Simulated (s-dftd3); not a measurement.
Run report: BAs2H5, dispersion calculation

- system: BAs2H5
- method: D3 (m06) (s-dftd3 1.4.0)

A bond length was changed on purpose from its optimised value.

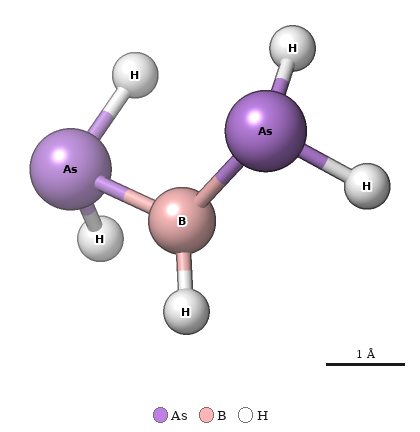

Figure 1. The input geometry (ball-and-stick view, seen at a tilt). Bond lengths as drawn: As–B 1.99 Å, As–H 1.50 to 1.60 Å and B–H 1.18 Å.

**Input file (mol.sdf)**
```

     RDKit          3D

  8  7  0  0  0  0  0  0  0  0999 V2000
   -0.4567    1.2473   -1.3099 As  0  0  0  0  0  3  0  0  0  0  0  0
    0.2431    0.5603    0.4213 B   0  0  0  0  0  0  0  0  0  0  0  0
    1.4391   -1.0189    0.6078 As  0  0  0  0  0  3  0  0  0  0  0  0
   -0.9476   -0.1574   -1.8869 H   0  0  0  0  0  0  0  0  0  0  0  0
   -1.8358    1.5385   -0.7830 H   0  0  0  0  0  0  0  0  0  0  0  0
    0.1295    1.2614    1.3629 H   0  0  0  0  0  0  0  0  0  0  0  0
    0.6524   -1.9509   -0.2766 H   0  0  0  0  0  0  0  0  0  0  0  0
    0.7481   -1.5600    1.8317 H   0  0  0  0  0  0  0  0  0  0  0  0
  2  1  1  0
  3  2  1  0
  4  1  1  0
  5  1  1  0
  6  2  1  0
  7  3  1  0
  8  3  1  0
M  END
$$$$
```

Run as:
```bash
s-dftd3 mol.sdf --zero m06 --property --json
```

**The program's output**
```
-----------------------------------
 s i m p l e   D F T - D 3  v1.4.0
-----------------------------------

Zero (Chai-Head-Gordon) damping: m06-D3(0)
--------------------
  s6         1.0000
  s8         0.0000
  s9         0.0000
 rs6         1.3250
 rs8         1.0000
 alp        14.0000
--------------------

Atomic radii (in Angstrom):
-------------------------------------------
   Z          R(cov)     R(vdw)      r4/r2
-------------------------------------------
  33 As       1.5333     1.8313     2.6813
   5 B        1.0267     1.6080     1.9286
   1 H        0.4267     1.0912     1.0622
-------------------------------------------

Atomic reference systems (in atomic units):
----------------------------------------------------------------------------
   Z        #      CN    C6(AA)   #      CN    C6(AA)   #      CN    C6(AA)
----------------------------------------------------------------------------
  33 As     1  0.0000  262.9498   2  0.9889  254.1924   3  1.9793  241.2494
            4  2.9709  224.2851
   5 B      1  0.0000  107.1777   2  0.9706   75.3686   3  1.9441   53.1128
            4  2.9128   31.4436   5  4.5856   28.0315
   1 H      1  0.9118    3.0267   2  0.0000    7.5916
----------------------------------------------------------------------------

Dispersion properties (in atomic units):
--------------------------------------------------------
     #    Z                CN       C6(AA)       C8(AA)
--------------------------------------------------------
     1   33 As         3.0803     224.4204   17285.4219
     2    5 B          2.9592      31.7365    1264.5870
     3   33 As         3.0974     224.4033   17284.1064
     4    1 H          0.9761       3.1025      37.5045
     5    1 H          0.9933       3.0937      37.3982
     6    1 H          0.9974       3.0918      37.3742
     7    1 H          0.9936       3.0936      37.3962
     8    1 H          0.9931       3.0938      37.3990
--------------------------------------------------------

Dispersion energy:      -2.6083351915005E-04 Eh

[Info] Writing Dispersion energy to '.EDISP'
[Info] JSON dump of results written to 'dftd3.json'
```

**Key numbers**

```tsv
quantity	value
outcome	converged
dispersion energy	−0.000261 hartree
hardware	1 thread of Intel Xeon @ 2.50GHz (Skylake/Cascade Lake), 192 GiB of memory available, shared host
peak memory	0.07 GiB
```

Cost: the s-dftd3 run behind this (8 atoms in its input) took 0.02 s of wall time on one thread of Intel Xeon Platinum 8259CL (Skylake/Cascade Lake). The machine was shared, so the time is rough.
